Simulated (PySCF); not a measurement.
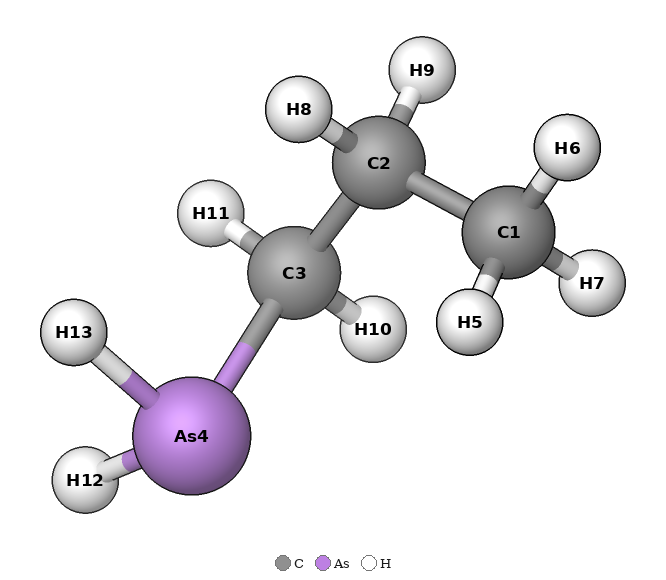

Computed geometry: PBE0-D3(BJ)/def2-SVP optimisation. No frequency run is at hand to confirm it as a minimum. Method: delta-SCF UKS SCAN, pcX-1 on the ionised atom, pcseg-1 elsewhere, spin-free X2C (PySCF 2.14.0).

Give the core-electron binding energies (to vacuum) of C1 1s, C2 1s, C3 1s.

```csv
atom,level,binding energy (eV)
C1,1s,290.6
C2,1s,290.7
C3,1s,290.4
```

Run time: the PySCF run behind this (13 atoms in its input) took 13 s of wall time on one thread of Arm Neoverse V2, with a peak memory of 0.47 GiB. The host was shared with other jobs, which can slow a run.
